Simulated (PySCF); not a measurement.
**Frequency calculation of RuOCl2**

System: RuOCl2.
Method: UKS-based PBE0, Ru def2-TZVP with ECP28, O def2-TZVP, Cl def2-TZVP; non-relativistic Hamiltonian with a scalar-relativistic core potential; density fitting (PySCF 2.14.0).

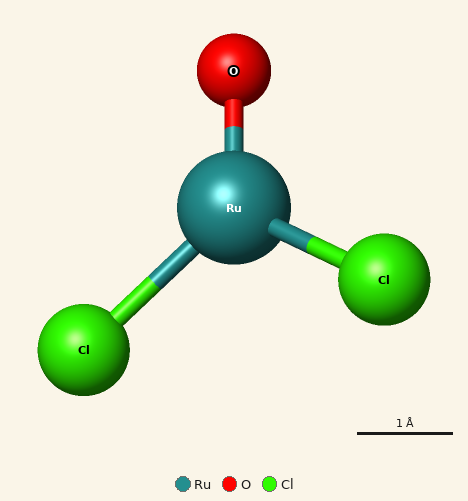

Fig. 1: The structure as given in the input (ball-and-stick view, seen at a tilt). Sticks mark near contacts.

### Key numbers

| quantity | value |
| --- | --- |
| outcome | converged |
| total energy | −1090.240647 hartree |
| ⟨S²⟩ | 0.403 |
| HOMO | −7.84 eV |
| LUMO | −4.48 eV |
| zero-point energy | 0.005389 hartree |
| dipole moment | 0.70 D |
| wavenumbers, lowest and highest | 112 and 1062 cm⁻¹ |
| hardware | 4 threads of Arm Neoverse V1, 24 GiB of memory available, shared host |
| wall time | 1.8 min (CPU time 6 min) |
| peak memory | 1.8 GiB |

Checks after the run noted: the SCF density has lower symmetry than the nuclear frame; spin contamination. ⟨S²⟩ is 0.40 against 0.00 for a pure state: the solution is spin-contaminated.

### The input
```python
from pyscf import gto, scf, dft
mol = gto.M(atom='''
Ru    -0.273810     0.000003    -0.184544
O     -1.601598     0.000016    -1.079457
Cl    -0.238155    -0.000007     2.004923
Cl     1.769021    -0.000008    -0.973138''',
    basis={'Ru': 'def2-TZVP', 'O': 'def2-TZVP', 'Cl': 'def2-TZVP'},
    ecp={'Ru': 'def2-TZVP'},
    charge=0, spin=0)
mf = dft.UKS(mol, xc='PBE0')
mf.grids.atom_grid = (75, 302)
aux = {'Ru': 'def2-universal-JKFIT', 'O': 'def2-universal-JKFIT', 'Cl': 'def2-universal-JKFIT'}
mf = mf.density_fit(auxbasis=aux)
mf.conv_tol = 1e-09
mf.diis_space = 10
mf.max_cycle = 60
mf.verbose = 4
mf.kernel()
```

The script is an equivalent of the set-up of the self-consistent field. The run itself was carried out by a driver, which started from the orbitals of the step before it where there was one and computed the further properties.

Launched with:
```bash
OMP_NUM_THREADS=4 python axn.py task.json out
```

### Log
```
init E= -1090.24064683852
  alpha nocc = 29  HOMO = -0.288160083962073  LUMO = -0.164720643200898
  beta  nocc = 29  HOMO = -0.288160083537166  LUMO = -0.164720643200898
  HOMO = -0.288160083537  LUMO = -0.164720643201  gap/eV = 3.35896
cycle= 1 E= -1090.24064683852  delta_E= 3.87e-12  |g|= 3.79e-06  |ddm|= 3.56e-06
  alpha nocc = 29  HOMO = -0.288160445204443  LUMO = -0.16472017063871
  beta  nocc = 29  HOMO = -0.288160444855443  LUMO = -0.16472017063871
  HOMO = -0.288160444855  LUMO = -0.164720170639  gap/eV = 3.35898
Extra cycle  E= -1090.24064683845  delta_E= 6.82e-11  |g|= 1.41e-05  |ddm|= 8.07e-06
converged SCF energy = -1090.24064683845  <S^2> = 0.40280539  2S+1 = 1.6159275
```

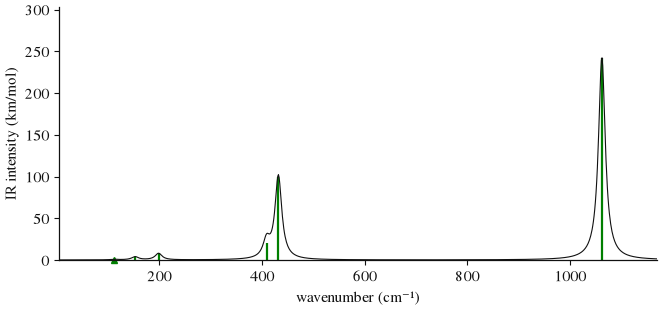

Fig. 2: Harmonic infrared spectrum, unscaled: sticks (degenerate modes added up, dark ones marked on the axis) with a Lorentzian envelope of 16 cm⁻¹ full width, scaled to the tallest stick. 6 modes from 112 to 1062 cm⁻¹, none imaginary. The strongest line is at 1062 cm⁻¹ (242 km/mol). All modes, in cm⁻¹ (km/mol): 112 (0.7), 153 (3.7), 198 (7.9), 409 (21), 432 (100), 1062 (242).

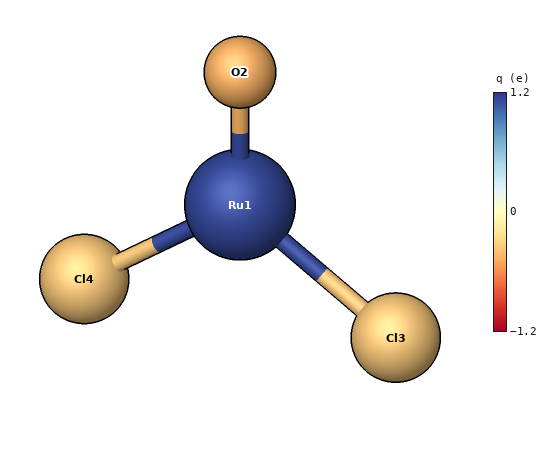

Fig. 3: Mulliken charges, as the colour of each atom (ball-and-stick view, seen at a tilt; atoms are numbered from 1 in the order of the input). By element: Ru +1.11, O −0.45 and Cl −0.33 e.
